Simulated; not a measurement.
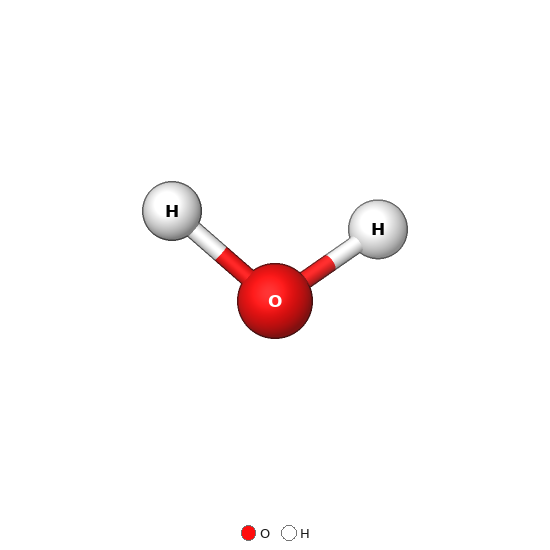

Ball-and-stick drawing of a structure. Every bond is drawn as one stick, whatever its order.

The geometry was computed by an optimisation with PBE0-D4/def2-TZVP.

Description:

The molecule is H2O. The point group is C2v. Coordination: 1 O bent.

The parts below concern this one geometry. Atoms keep their numbers from picture to picture.

Geometry

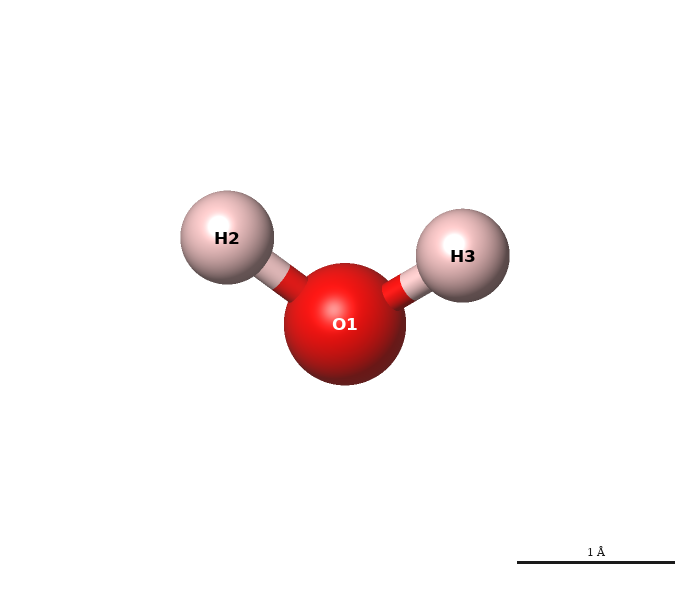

Numbered structure.

Which atoms are bonded, and how long are the bonds?

```tsv
bond	length (Å)
O1–H2	0.960
O1–H3	0.960
```

Electronic properties

Properties computed with RKS PBE0-D4/def2-TZVPP.

Predict the main results.

- HOMO energy (Kohn–Sham orbital): −8.90 eV
- LUMO energy (Kohn–Sham orbital): 0.85 eV
- HOMO–LUMO gap: 9.75 eV

Dipole moment

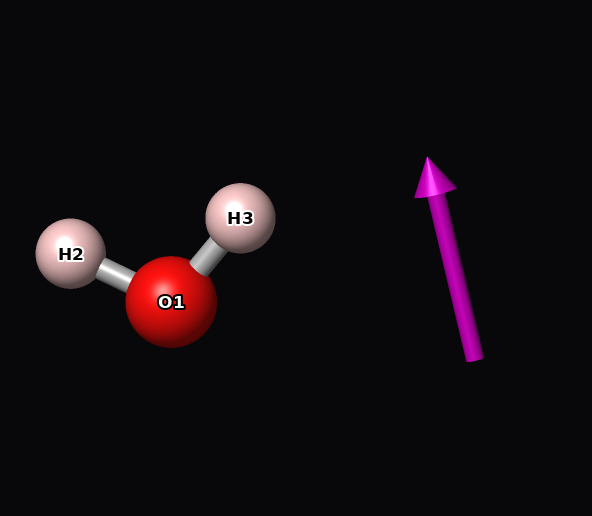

The arrow beside the molecule shows the direction of the dipole moment, from the negative to the positive end (its length means nothing). Method: RKS PBE0-D4/def2-TZVP.

Estimate the dipole moment.

2.07 D; it points from the side of O1 to the side of H2, H3 (the outermost atoms at the two ends).

Charges

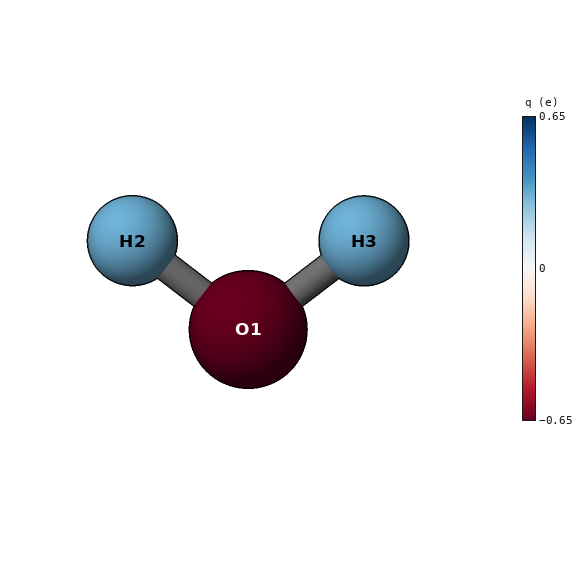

Atoms are coloured by their Mulliken charges. Level of theory: RKS PBE0-D4/def2-TZVP.

List the Mulliken charges.

```
atom  value (e)
  O1      −0.65
  H2       0.32
  H3       0.32
```

Mulliken values depend strongly on the basis set and can even reverse the polarity of a bond.

Wall times with 3 atoms in the input: PBE0-D4/def2-TZVPP, 0.2 s; PBE0-D4/def2-TZVP relaxation, 0.7 s; PBE0-D4/def2-TZVP vibrational analysis, 0.8 s. They ran on 2 threads of Arm Neoverse V2. Launch command: `dft run in.yaml --threads 2 --pin off --events-out ev --progress --plain --max-ram 4352MiB`. Each time covers all that its run computed. The hosts were shared, so the times are rough. The program was a development build.
